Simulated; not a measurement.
# H4O3Sn: molecular dynamics

The plan is to follow the molecule's vibrations and see whether its bonds hold. The start is relaxed first. Runs: 150 steps of 1 fs under a Nosé-Hoover thermostat at 1000 K; 150 steps of 1 fs at constant energy, with velocities drawn for 50 K. SMILES of the start: [OH][SnH]([OH])[OH].

Program: an electronic-structure code. Level of theory: RKS PBE-D4/def2-SVP. These are calculated values, not measurements.

### 1 The system as given

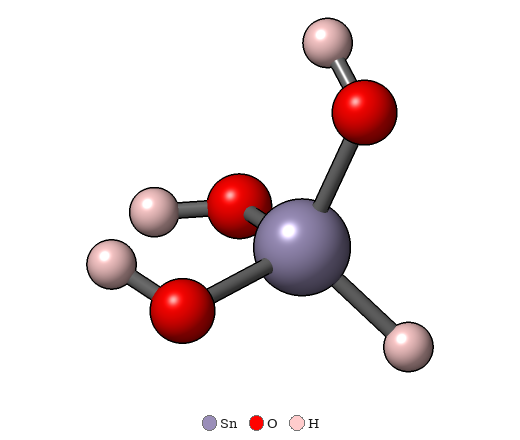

The starting structure, seen from a free direction (tin purple, oxygen red, hydrogen pink).

Coordinates:

```xyz
8

Sn    0.0000    0.0000    0.0000
O     0.0000    0.0000    1.9600
H    -0.9095   -0.2814    2.2971
H     1.6408    0.0000   -0.5794
O    -0.9232    1.5994   -0.6527
H    -1.8810    1.3686   -0.8751
O    -0.9232   -1.5994   -0.6527
H    -1.3778   -2.0650    0.1197
```

### 2 Relaxing the start

Contents of input.yaml:

```yaml
crystal:
  periodic: [false, false, false]
  atoms:
    - { symbol: Sn, position_ang: [0.0, 0.0, 0.0] }
    - { symbol: O, position_ang: [0.0, 0.0, 1.96] }
    - { symbol: H, position_ang: [-0.9095, -0.2814, 2.2971] }
    - { symbol: H, position_ang: [1.6408, 0.0, -0.5794] }
    - { symbol: O, position_ang: [-0.9232, 1.5994, -0.6527] }
    - { symbol: H, position_ang: [-1.881, 1.3686, -0.8751] }
    - { symbol: O, position_ang: [-0.9232, -1.5994, -0.6527] }
    - { symbol: H, position_ang: [-1.3778, -2.065, 0.1197] }
basis:
  gaussian: { orbitals: def2-SVP }
hamiltonian:
  xc: pbe
  dispersion: d4
relax:
  f_tol: 0.02
  max_steps: 40
```

Run with:

```bash
$ dft run input.yaml --threads 1 --pin off --max-ram 2048MiB --backend cpu --events-out ev --progress --plain --runs-dir out
```

The program printed, shortened:

```text
Warning: RAYON_NUM_THREADS=1 ignored (pool sized by the plan → 1); use --threads N
[...]
Functional definition: PBE
[...]
952 factors; their error is unknown
[...]
mean field -12026.58928159 eV, -441.9690041836 hartree, gradient 5.3e-5 eV, S^2 0.000000; 0 other end points of the search recorded, 0 dependent functions left out
[...]
reference -12026.58932226 eV, -441.9690056782 hartree; 25, 25 occupied and 63, 63 virtual orbitals, 952 factors
relax step   1: F+E_penalty+E_count = -12026.72690468 eV  Δ(F+E_penalty+E_count) = +0.000e0 eV  max|allowed force component| = 1.890e0 eV/Å  Δτ_max = 0.0000 Å  (26 SCF iters, accepted)
[...]
relax step   5: F+E_penalty+E_count = -12026.91594096 eV  Δ(F+E_penalty+E_count) = +5.979e-3 eV  max|allowed force component| = 5.805e-1 eV/Å  Δτ_max = 0.0909 Å  (29 SCF iters, rejected (line search))
[...]
relax step   9: F+E_penalty+E_count = -12026.95333693 eV  Δ(F+E_penalty+E_count) = +3.730e-4 eV  max|allowed force component| = 2.524e-1 eV/Å  Δτ_max = 0.0721 Å  (28 SCF iters, rejected (line search))
[...]
relax step  13: F+E_penalty+E_count = -12026.95542200 eV  Δ(F+E_penalty+E_count) = -2.188e-4 eV  max|allowed force component| = 1.743e-1 eV/Å  Δτ_max = 0.0488 Å  (28 SCF iters, accepted)
[...]
relax step  16: F+E_penalty+E_count = -12026.95707876 eV  Δ(F+E_penalty+E_count) = -1.649e-5 eV  max|allowed force component| = 3.176e-2 eV/Å  Δτ_max = 0.0161 Å  (26 SCF iters, accepted)
[...]
relax step  17: F+E_penalty+E_count = -12026.95713476 eV  Δ(F+E_penalty+E_count) = -5.600e-5 eV  max|allowed force component| = 9.410e-4 eV/Å  Δτ_max = 0.0023 Å  (21 SCF iters, accepted)
952 factors; their error is unknown
mean field -12026.82078463 eV, -441.9775117631 hartree, gradient 1.1e-5 eV, S^2 0.000000; 1 other end points of the search recorded, 0 dependent functions left out
[...]
reference -12026.82082476 eV, -441.9775132379 hartree; 25, 25 occupied and 63, 63 virtual orbitals, 952 factors
Total energy: -12026.95717490 eV, -441.9825240131 hartree
Atom 0 at     0.008984    -0.083426     0.017689 Å, force    -0.000941     0.000282     0.000354 eV/Å
Atom 1 at    -0.101849    -0.316243     2.006719 Å, force     0.000222    -0.000351     0.000106 eV/Å
Atom 2 at    -0.717591     0.360363     2.353179 Å, force     0.000049     0.000372    -0.000105 eV/Å
Atom 3 at     1.635865     0.029593    -0.521950 Å, force     0.000578     0.000090    -0.000140 eV/Å
Atom 4 at    -1.044587     1.560488    -0.440879 Å, force    -0.000147    -0.000046    -0.000111 eV/Å
Atom 5 at    -1.859435     1.274798    -0.900657 Å, force     0.000334    -0.000043     0.000094 eV/Å
Atom 6 at    -0.944592    -1.641852    -0.809854 Å, force    -0.000054    -0.000093     0.000023 eV/Å
Atom 7 at    -1.350695    -2.161519    -0.087346 Å, force    -0.000042    -0.000211    -0.000220 eV/Å
Dipole moment:    -0.166623    -0.011803     0.055137 e Å
```

Wall time 44 s (1 thread of Arm Neoverse V1, shared host); peak memory 0.12 GiB.

Step by step:

```tsv
step	energy from step 1 (eV)	largest force component (eV/Å)
1	0.0000	1.8896
2	-0.1432	1.5883
3	-0.1525	1.8038
4	-0.1950	0.3893
5x	-0.1890	0.5805
6	-0.2193	0.0637
7	-0.2250	0.0315
8	-0.2268	0.0135
9x	-0.2264	0.2524
10	-0.2276	0.0377
11x	-0.2271	0.2233
12	-0.2283	0.0261
13	-0.2285	0.1743
14	-0.2300	0.0029
15	-0.2302	0.0302
16	-0.2302	0.0318
17	-0.2302	0.0009
```

Step 1 is the start. 3 steps were tried and not accepted (marked x).

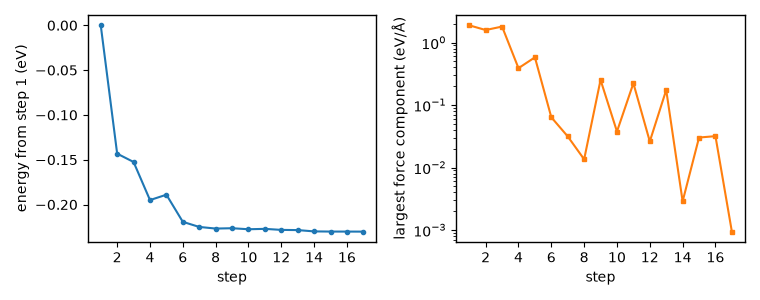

Energy and largest force along the relaxation.

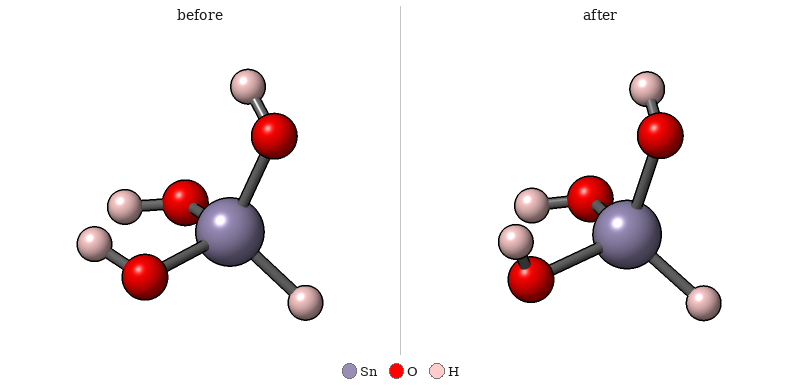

Before and after, at one scale.

After: Bond lengths: Sn1–O2 2.006 Å, O2–H3 0.978 Å, Sn1–H4 1.718 Å, Sn1–O5 2.006 Å, O5–H6 0.978 Å, Sn1–O7 2.006 Å, O7–H8 0.978 Å. Angles: Sn1–O2–H3 107.8°, O2–Sn1–H4 111.8°, O2–Sn1–O5 107.0°, O2–Sn1–O7 107.0°, H4–Sn1–O5 111.8°, H4–Sn1–O7 111.8°, O5–Sn1–O7 107.0°, Sn1–O5–H6 107.8°, Sn1–O7–H8 107.8°.

### 3 Run 1

150 steps of 1 fs under a Nosé-Hoover thermostat at 1000 K, from the relaxed start.

Contents of input.yaml:

```yaml
crystal:
  periodic: [false, false, false]
  atoms:
    - { symbol: Sn, position_ang: [0.008984, -0.083426, 0.017689] }
    - { symbol: O, position_ang: [-0.101849, -0.316243, 2.006719] }
    - { symbol: H, position_ang: [-0.717591, 0.360363, 2.353179] }
    - { symbol: H, position_ang: [1.635865, 0.029593, -0.52195] }
    - { symbol: O, position_ang: [-1.044587, 1.560488, -0.440879] }
    - { symbol: H, position_ang: [-1.859435, 1.274798, -0.900657] }
    - { symbol: O, position_ang: [-0.944592, -1.641852, -0.809854] }
    - { symbol: H, position_ang: [-1.350695, -2.161519, -0.087346] }
basis:
  gaussian: { orbitals: def2-SVP }
hamiltonian:
  xc: pbe
  dispersion: d4
md:
  timestep: 1.0
  n_steps: 150
  ensemble: nvt_nose_hoover
  temperature: 1000.0
  initial_velocities: maxwell_boltzmann
  seed: 332232
  nose_hoover: { tau: 100.0, chain_length: 5 }
```

Run with:

```bash
$ dft run input.yaml --threads 1 --pin off --max-ram 2048MiB --backend cpu --events-out ev --progress --plain --runs-dir out
```

The program printed, shortened:

```text
Warning: RAYON_NUM_THREADS=1 ignored (pool sized by the plan → 1); use --threads N
[...]
Functional definition: PBE
[...]
952 factors; their error is unknown
[...]
mean field -12026.82076164 eV, -441.9775109184 hartree, gradient 1.3e-5 eV, S^2 0.000000; 0 other end points of the search recorded, 0 dependent functions left out
[...]
reference -12026.82080164 eV, -441.9775123884 hartree; 25, 25 occupied and 63, 63 virtual orbitals, 952 factors
md step     0: t =     0.00 fs  T =  1000.0 K  F+E_penalty+E_count = -12026.95711178 eV  E_kin = 0.775560 eV  conserved = -12026.18155179 eV  (26 SCF iters)
[...]
md step    18: t =    18.00 fs  T =   691.8 K  F+E_penalty+E_count = -12026.71355906 eV  E_kin = 0.536503 eV  conserved = -12026.18151953 eV  (28 SCF iters, 3 dispersion substeps)
[...]
md step    36: t =    36.00 fs  T =   616.0 K  F+E_penalty+E_count = -12026.63537743 eV  E_kin = 0.477752 eV  conserved = -12026.17955644 eV  (28 SCF iters, 3 dispersion substeps)
[...]
md step    54: t =    54.00 fs  T =   779.9 K  F+E_penalty+E_count = -12026.73338366 eV  E_kin = 0.604874 eV  conserved = -12026.17989879 eV  (29 SCF iters, 3 dispersion substeps)
[...]
md step    72: t =    72.00 fs  T =   357.9 K  F+E_penalty+E_count = -12026.35221541 eV  E_kin = 0.277573 eV  conserved = -12026.17697421 eV  (28 SCF iters, 5 dispersion substeps)
md step    73: t =    73.00 fs  T =   383.3 K  F+E_penalty+E_count = -12026.36889816 eV  E_kin = 0.297306 eV  conserved = -12026.17607143 eV  (28 SCF iters, 5 dispersion substeps)
md step    74: t =    74.00 fs  T =   439.4 K  F+E_penalty+E_count = -12026.41267203 eV  E_kin = 0.340820 eV  conserved = -12026.17875983 eV  (28 SCF iters, 5 dispersion substeps)
```

### 4 The output, continued: dynamics from the start

The log, continued, shortened:

```text
md step    75: t =    75.00 fs  T =   488.3 K  F+E_penalty+E_count = -12026.44892006 eV  E_kin = 0.378671 eV  conserved = -12026.17994133 eV  (28 SCF iters, 5 dispersion substeps)
[...]
md step    94: t =    94.00 fs  T =   633.1 K  F+E_penalty+E_count = -12026.47799877 eV  E_kin = 0.491045 eV  conserved = -12026.17821886 eV  (28 SCF iters, 5 dispersion substeps)
[...]
md step   113: t =   113.00 fs  T =   716.6 K  F+E_penalty+E_count = -12026.45535110 eV  E_kin = 0.555741 eV  conserved = -12026.17542405 eV  (27 SCF iters, 3 dispersion substeps)
[...]
md step   132: t =   132.00 fs  T =   541.1 K  F+E_penalty+E_count = -12026.22679475 eV  E_kin = 0.419659 eV  conserved = -12026.17621631 eV  (28 SCF iters, 3 dispersion substeps)
[...]
Total energy: -12026.16053184 eV, -441.9532479208 hartree
Atom 0 at     0.016598    -0.060753     0.041300 Å, force    -0.703522     0.413963    -1.752221 eV/Å
Atom 1 at    -0.191503    -0.456150     1.898908 Å, force     0.402564    -0.081266     1.836358 eV/Å
Atom 2 at    -0.742330    -0.521006     2.705524 Å, force    -0.032575     0.276325    -0.919669 eV/Å
Atom 3 at     1.742053     0.231444    -0.289171 Å, force    -0.659302    -0.271669     0.181823 eV/Å
Atom 4 at    -1.082939     1.632362    -0.570156 Å, force     0.359859    -0.850017     0.239866 eV/Å
Atom 5 at    -1.098494     1.860703    -1.533089 Å, force     0.300884    -0.488908     0.539790 eV/Å
Atom 6 at    -0.901874    -1.788362    -0.687463 Å, force    -0.151026     1.719148    -0.230858 eV/Å
Atom 7 at    -1.736095    -1.332818    -1.000208 Å, force     0.483117    -0.717575     0.104911 eV/Å
Dipole moment:    -0.005303     0.228347    -0.161061 e Å
```

Wall time 6.1 min (1 thread of Arm Neoverse V1, shared host); peak memory 0.12 GiB.

### 5 The trajectory

One step in 6; energies are changes from step 0:

```tsv
time (fs)	T (K)	potential energy change (meV/atom)	conserved energy change (meV/atom)
0.0	1000	0.0	0.00
6.0	501	48.9	0.55
12.0	366	61.9	0.30
18.0	692	30.4	0.00
24.0	476	52.6	0.59
30.0	433	57.0	0.27
36.0	616	40.2	0.25
42.0	463	56.5	0.47
48.0	292	73.9	0.38
54.0	780	28.0	0.21
60.0	784	30.7	0.48
66.0	409	69.1	0.31
72.0	358	75.6	0.57
78.0	606	53.7	0.48
84.0	700	47.7	0.25
90.0	626	58.5	0.59
96.0	627	61.7	0.53
102.0	525	74.8	0.34
108.0	597	71.1	0.73
114.0	776	57.4	0.49
120.0	835	56.2	0.32
126.0	614	81.8	0.73
132.0	541	91.3	0.67
138.0	1050	45.5	0.26
144.0	916	63.3	0.84
150.0	565	99.6	0.52
```

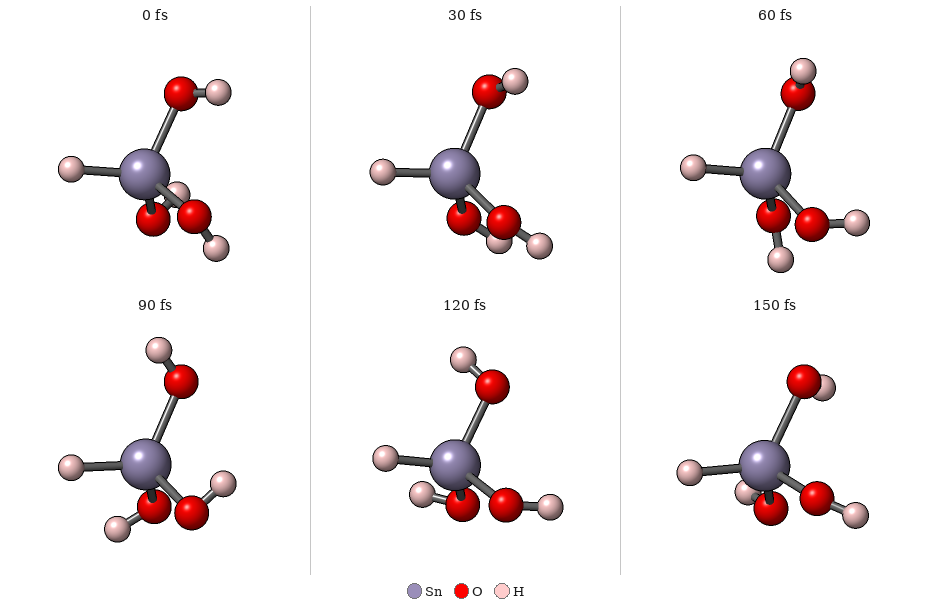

The system at six times, viewed from a free direction. Sticks join atoms within a bonding distance in each frame.

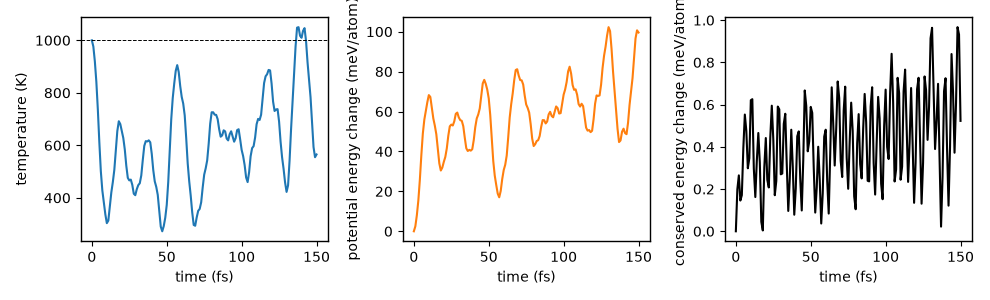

Time series of the run, each on its own scale. The dashed line is the set temperature.

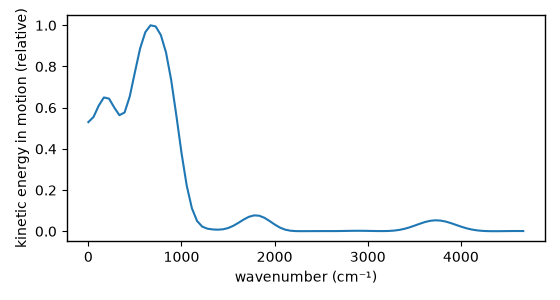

Power spectrum of the mass-weighted velocities; a run of 150 fs resolves no finer than about 440 cm⁻¹.

Maxima of the velocity power spectrum (cm⁻¹, relative height; resolution about 440 cm⁻¹): 670 (100).

### 6 Snapshots as a file

Positions (Å) and forces (eV/Å):

```xyz
8
time_fs=19.0 T=681 dE=0.2553
Sn    0.004   -0.094    0.001    0.833   -0.075    2.371
O    -0.102   -0.239    2.130    0.628   -0.431   -1.732
H    -0.880    0.244    2.443   -0.401    0.292   -0.062
H     1.669    0.096   -0.464   -0.330   -0.047    0.038
O    -1.014    1.509   -0.437    0.037    1.040   -0.479
H    -1.940    1.460   -0.167   -0.462   -0.114    0.079
O    -0.934   -1.594   -0.862   -0.129   -0.114   -0.695
H    -1.176   -2.258   -0.208   -0.177   -0.551    0.480
8
time_fs=38.0 T=619 dE=0.3232
Sn    0.012   -0.106    0.040   -0.841    0.814   -2.551
O    -0.080   -0.166    1.963    0.850   -0.385    1.435
H    -0.901   -0.010    2.438   -0.668    0.073    0.050
H     1.670    0.099   -0.529   -0.508   -0.157    0.279
O    -1.091    1.577   -0.494    0.855   -1.016   -0.053
H    -1.597    1.818    0.301   -0.174    0.067    0.259
O    -0.971   -1.638   -0.939    0.460    1.226    0.128
H    -0.960   -2.416   -0.370    0.025   -0.623    0.454
8
time_fs=56.0 T=884 dE=0.1510
Sn   -0.007   -0.102    0.029    1.086    0.082   -0.406
O    -0.045   -0.153    2.033    0.080   -0.116   -0.141
H    -0.987   -0.311    2.206   -0.393   -0.064    0.488
H     1.721   -0.085   -0.399   -0.610    0.068    0.106
O    -1.059    1.515   -0.486   -0.046   -0.224   -0.456
H    -1.161    2.084    0.293    0.014    0.167    0.312
O    -0.940   -1.602   -0.916   -0.387    0.662   -0.183
H    -0.687   -2.457   -0.554    0.256   -0.576    0.279
8
time_fs=75.0 T=488 dE=0.5082
Sn   -0.012   -0.097    0.005    1.361   -0.444    3.036
O    -0.082   -0.161    2.160    0.407    0.092   -1.472
H    -0.702   -0.706    2.695   -0.065    0.073   -0.762
H     1.754   -0.092   -0.297   -0.674    0.089    0.065
O    -1.062    1.463   -0.467   -0.373    1.281   -0.375
H    -0.583    2.286   -0.216   -0.249   -0.296   -0.072
O    -0.945   -1.578   -0.877   -0.188   -0.692   -0.289
H    -0.318   -2.330   -0.820   -0.220   -0.103   -0.131
8
time_fs=94.0 T=633 dE=0.4791
Sn   -0.002   -0.097    0.053    0.295    1.260   -3.265
O    -0.059   -0.189    1.985   -1.179   -1.445    1.157
H    -0.742   -0.926    2.047    0.628    0.768    0.757
H     1.718    0.192   -0.428   -0.693   -0.266    0.147
O    -1.116    1.565   -0.534    0.937   -0.443    0.141
H    -0.486    2.295   -0.785   -0.419   -0.725    0.268
O    -0.990   -1.659   -0.870    0.724    0.215    0.300
H    -0.374   -2.267   -1.361   -0.295    0.634    0.495
8
time_fs=112.0 T=697 dE=0.5111
Sn   -0.003   -0.076    0.043   -0.018    0.073   -0.549
O    -0.104   -0.338    1.976    0.237    0.008    1.278
H    -0.739   -0.656    2.671    0.280    0.302   -1.375
H     1.671    0.083   -0.609   -0.611   -0.115    0.530
O    -1.072    1.524   -0.536    0.342    0.546   -0.448
H    -0.602    2.043   -1.248   -0.326   -0.567    0.755
O    -0.965   -1.647   -0.766    0.801   -0.074   -0.805
H    -0.415   -1.789   -1.589   -0.705   -0.173    0.614
8
time_fs=131.0 T=447 dE=0.8021
Sn   -0.010   -0.055    0.017    2.924   -1.111    1.853
O    -0.085   -0.462    2.110   -1.654    0.911   -2.685
H    -1.075   -0.350    1.937    0.659   -0.427    1.546
H     1.784   -0.115   -0.164   -0.775    0.228   -0.224
O    -1.040    1.503   -0.533   -0.341    1.400   -1.309
H    -0.746    1.806   -1.442   -0.335   -0.273    1.048
O    -0.894   -1.654   -0.677   -0.773   -1.059   -1.291
H    -1.142   -1.717   -1.643    0.293    0.330    1.060
8
time_fs=150.0 T=565 dE=0.7966
Sn    0.017   -0.061    0.041   -0.704    0.414   -1.752
O    -0.192   -0.456    1.899    0.403   -0.081    1.836
H    -0.742   -0.521    2.705   -0.033    0.276   -0.920
H     1.742    0.231   -0.289   -0.659   -0.272    0.182
O    -1.083    1.632   -0.570    0.360   -0.850    0.240
H    -1.099    1.861   -1.533    0.301   -0.489    0.540
O    -0.902   -1.788   -0.688   -0.151    1.719   -0.231
H    -1.736   -1.333   -1.000    0.483   -0.718    0.105
```

Reading of run 1. Against a set 1000 K the second half averages 696 K with a spread of 158 K; 65 meV/atom has gone into potential energy, and a thermostat that acts over some 100 fs has not made it up in 150 fs. The conserved energy strays from its start by at most 0.97 meV/atom, 1.6 % of the mean kinetic energy, so a step of 1 fs is short enough over this time. No bond forms or breaks.

### 7 Run 2

150 steps of 1 fs at constant energy, with velocities drawn for 50 K, starting from the last frame of an earlier run, with new velocities.

Contents of input.yaml:

```yaml
crystal:
  periodic: [false, false, false]
  atoms:
    - { symbol: Sn, position_ang: [0.016598, -0.060753, 0.0413] }
    - { symbol: O, position_ang: [-0.191503, -0.45615, 1.898908] }
    - { symbol: H, position_ang: [-0.74233, -0.521006, 2.705524] }
    - { symbol: H, position_ang: [1.742053, 0.231444, -0.289171] }
    - { symbol: O, position_ang: [-1.082939, 1.632362, -0.570156] }
    - { symbol: H, position_ang: [-1.098494, 1.860703, -1.533089] }
    - { symbol: O, position_ang: [-0.901874, -1.788362, -0.687463] }
    - { symbol: H, position_ang: [-1.736095, -1.332818, -1.000208] }
basis:
  gaussian: { orbitals: def2-SVP }
hamiltonian:
  xc: pbe
  dispersion: d4
md:
  timestep: 1.0
  n_steps: 150
  ensemble: nve
  temperature: 50.0
  initial_velocities: maxwell_boltzmann
  seed: 244141
```

Run with:

```bash
$ dft run input.yaml --threads 1 --pin off --max-ram 2048MiB --backend cpu --events-out ev --progress --plain --runs-dir out
```

The program printed, shortened:

```text
Warning: RAYON_NUM_THREADS=1 ignored (pool sized by the plan → 1); use --threads N
[...]
Functional definition: PBE
[...]
952 factors; their error is unknown
[...]
mean field -12026.02603987 eV, -441.9483054320 hartree, gradient 3.1e-5 eV, S^2 0.000000; 0 other end points of the search recorded, 0 dependent functions left out
[...]
reference -12026.02608018 eV, -441.9483069132 hartree; 25, 25 occupied and 63, 63 virtual orbitals, 952 factors
md step     0: t =     0.00 fs  T =    50.0 K  F+E_penalty+E_count = -12026.16049439 eV  E_kin = 0.038778 eV  conserved = -12026.12171639 eV  (27 SCF iters)
[...]
md step    19: t =    19.00 fs  T =   557.7 K  F+E_penalty+E_count = -12026.55730466 eV  E_kin = 0.432523 eV  conserved = -12026.12478135 eV  (27 SCF iters, 3 dispersion substeps)
[...]
md step    38: t =    38.00 fs  T =   523.1 K  F+E_penalty+E_count = -12026.52979047 eV  E_kin = 0.405662 eV  conserved = -12026.12412822 eV  (29 SCF iters, 3 dispersion substeps)
[...]
md step    57: t =    57.00 fs  T =   507.8 K  F+E_penalty+E_count = -12026.51734333 eV  E_kin = 0.393855 eV  conserved = -12026.12348875 eV  (28 SCF iters, 3 dispersion substeps)
[...]
md step    74: t =    74.00 fs  T =   756.8 K  F+E_penalty+E_count = -12026.71189378 eV  E_kin = 0.586965 eV  conserved = -12026.12492879 eV  (28 SCF iters, 3 dispersion substeps)
md step    75: t =    75.00 fs  T =   728.8 K  F+E_penalty+E_count = -12026.68922801 eV  E_kin = 0.565266 eV  conserved = -12026.12396237 eV  (28 SCF iters, 3 dispersion substeps)
```

### 8 The output, continued: dynamics from the last frame of an earlier run

The log, continued, shortened:

```text
md step    76: t =    76.00 fs  T =   691.2 K  F+E_penalty+E_count = -12026.66061740 eV  E_kin = 0.536065 eV  conserved = -12026.12455236 eV  (28 SCF iters, 3 dispersion substeps)
[...]
md step    94: t =    94.00 fs  T =   671.0 K  F+E_penalty+E_count = -12026.64593986 eV  E_kin = 0.520435 eV  conserved = -12026.12550462 eV  (27 SCF iters, 3 dispersion substeps)
[...]
md step   112: t =   112.00 fs  T =   665.9 K  F+E_penalty+E_count = -12026.64218642 eV  E_kin = 0.516470 eV  conserved = -12026.12571610 eV  (28 SCF iters, 3 dispersion substeps)
[...]
md step   130: t =   130.00 fs  T =   511.3 K  F+E_penalty+E_count = -12026.52140974 eV  E_kin = 0.396526 eV  conserved = -12026.12488362 eV  (28 SCF iters, 3 dispersion substeps)
[...]
Total energy: -12026.41420374 eV, -441.9625701912 hartree
Atom 0 at     0.011012    -0.082727     0.032677 Å, force     0.670769    -2.295929     0.833548 eV/Å
Atom 1 at    -0.132281    -0.277391     2.081619 Å, force    -0.477206     1.018451    -1.324352 eV/Å
Atom 2 at    -0.711458     0.528703     2.011301 Å, force     0.045683    -0.343501     1.312193 eV/Å
Atom 3 at     1.592783    -0.193314    -0.476728 Å, force     0.721731     0.181102    -0.237671 eV/Å
Atom 4 at    -1.038180     1.405365    -0.560242 Å, force    -1.441842     2.074373    -0.213901 eV/Å
Atom 5 at    -1.749361     1.787456     0.010360 Å, force     0.559258    -0.364001    -0.301872 eV/Å
Atom 6 at    -0.911340    -1.612560    -0.847477 Å, force    -0.852740    -0.065397    -0.372028 eV/Å
Atom 7 at    -1.809147    -1.321446    -1.163977 Å, force     0.774347    -0.205098     0.304082 eV/Å
Dipole moment:    -0.255619     0.541830    -0.051194 e Å
```

Run time: 6.2 min. Hardware: 1 thread of Arm Neoverse V1, shared host; peak memory 0.12 GiB.

[end of part 1 of 2]
